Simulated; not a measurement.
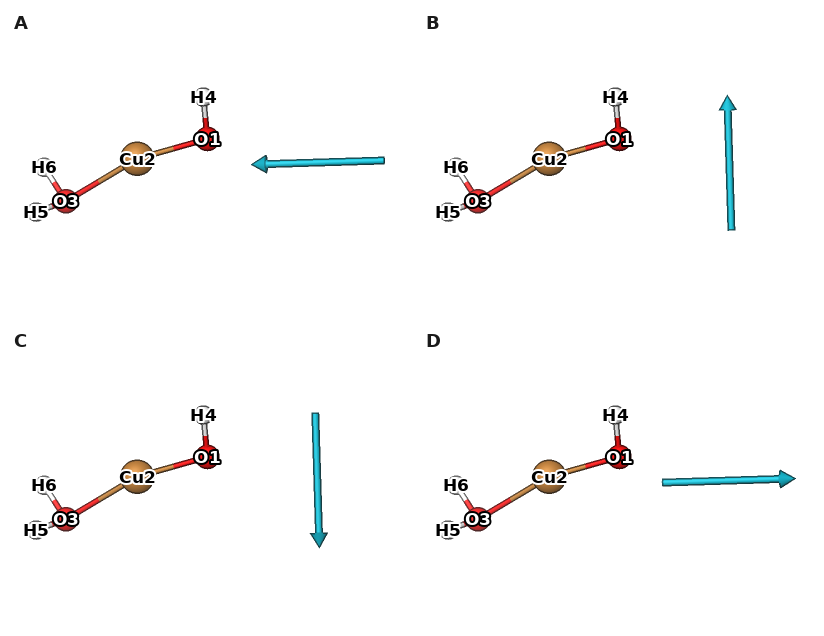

The same molecule four times, each with an arrow. Charge 0, singlet. Geometry: atoms displaced at random (about 0.12 Å) from a stationary point of PBE0-D4. Level of theory: RHF-CCSD(T), frozen core/def2-TZVPP.

Which arrow points along the dipole moment, from the negative to the positive end?

Answer. A. The dipole moment is 6.62 D; it points from the side of O1, H4 to the side of H5, H6 (the outermost atoms at the two ends).

Time and hardware: the CCSD(T)/def2-TZVPP run behind this (6 atoms in its input) took 4.6 min (wall time) on 4 threads (processor not recorded). The program was a development build.
